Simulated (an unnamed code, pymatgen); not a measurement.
**An unknown phase: cell and symmetry from its lines**

The list is the powder pattern of one crystalline phase, taken with neutrons of λ = 2.41 Å. It contains Rh, Ti, P and Si. Its calculated density is 4.22 g/cm³.

Simulated with pymatgen: kinematic powder neutron diffraction, constant wavelength, bound coherent scattering lengths of natural elements, Lorentz factor 1/(sin² θ cos θ), nuclear scattering alone; isotropic B of 0.59 Å² (Rh), 0.68 Å² (Ti), 0.77 Å² (P) and 0.83 Å² (Si). Listed are lines of intensity 1 or more between 0° and 55°.

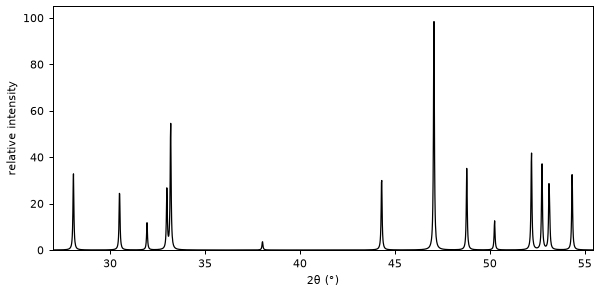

| 2θ (°) | I |
| --- | --- |
| 28.070 | 33.1 |
| 30.499 | 26.1 |
| 31.946 | 11.7 |
| 32.991 | 25.8 |
| 33.190 | 55.4 |
| 38.025 | 3.7 |
| 44.300 | 31.8 |
| 47.054 | 100.0 |
| 48.783 | 35.3 |
| 50.248 | 12.6 |
| 52.190 | 43.0 |
| 52.743 | 38.1 |
| 53.115 | 25.7 |
| 53.150 | 8.1 |
| 54.332 | 32.7 |

Q: What are the crystal system, the lattice parameters and the possible space groups?

The lines index on triclinic axes, where 1/d² = h²a*² + k²b*² + l²c*² + 2kl b*c* cos α* + 2hl a*c* cos β* + 2hk a*b* cos γ*. Least squares over the listed lines gives a*² = 0.055524, b*² = 0.047645, c*² = 0.040504, 2b*c* cos α* = 0.035998, 2a*c* cos β* = 0.039853 and 2a*b* cos γ* = 0.030078 Å⁻².

| 2θ (°) | 1/d² obs | hkl | 1/d² calc |
| --- | --- | --- | --- |
| 28.070 | 0.04050 | 001 | 0.04050 |
| 30.499 | 0.04764 | 010 | 0.04764 |
| 31.946 | 0.05215 | 0 1 -1 | 0.05215 |
| 32.991 | 0.05552 | 100 | 0.05552 |
| 33.190 | 0.05618 | 1 0 -1 | 0.05618 |
| 38.025 | 0.07309 | 1 -1 0 | 0.07309 |
| 44.300 | 0.09790 | 1 1 -1 | 0.09790 |
| 47.054 | 0.10974 | -1 1 1 | 0.10974 |
| 48.783 | 0.11745 | 1 -1 1 | 0.11745 |
| 50.248 | 0.12415 | 011 | 0.12415 |
| 52.190 | 0.13325 | 110 | 0.13325 |
| 52.743 | 0.13588 | 101 | 0.13588 |
| 53.115 | 0.13767 | 0 1 -2 | 0.13767 |
| 53.150 | 0.13783 | 1 0 -2 | 0.13784 |
| 54.332 | 0.14356 | 1 1 -2 | 0.14356 |

Cell: a = 4.7269 Å, b = 5.0761 Å, c = 5.8018 Å, α = 109.30°, β = 110.14°, γ = 98.35°; volume 118.0 Å³. Any other cell of this lattice indexes as well.

In the true structure no condition holds for general hkl: the lattice is primitive. The space group sets no further condition on zones or rows. Absences alone leave P1 and P-1; intensities must choose among them.

The cell's mass is ρV/1.6605 = 300 u, which 1 × TiSi2P3Rh (299.86 u each) matches.

The pattern was computed from this structure, TiSi2P3Rh, P1 (no. 1):

```csv
site,atom,x,y,z
1a,Rh,0.0436,0.0115,0.5107
1a,Ti,0.7483,0.1789,0.7933
1a,P,0.1248,0.6719,0.1109
1a,P,0.2946,0.8770,0.8676
1a,P,0.7745,0.2061,0.2212
1a,Si,0.5869,0.6066,0.3475
1a,Si,0.4189,0.4820,0.6465
```

The structure is made up (other elements in a known structure type) and was relaxed with DFT (PBE) in that symmetry; it need not be stable.

Wall times of the underlying runs (TiSi2P3Rh), all on 4 threads of Arm Neoverse V1, shared host:

| program | run | level | atoms | k-mesh | cutoff | wall time |
| --- | --- | --- | --- | --- | --- | --- |
| pymatgen | neutron powder pattern | – | – | – | – | 1.6 s |
| unnamed code | cell relaxation | PBE | 7 | 6×6×6 | 420 eV | 2.8 min |

[Logs are printed without paths, hosts, clocks, repeated set-up lines and the standing remarks that a program may print on its own settings, such as how far it seeks lower states.]

[A formula made up here can match a known compound.]
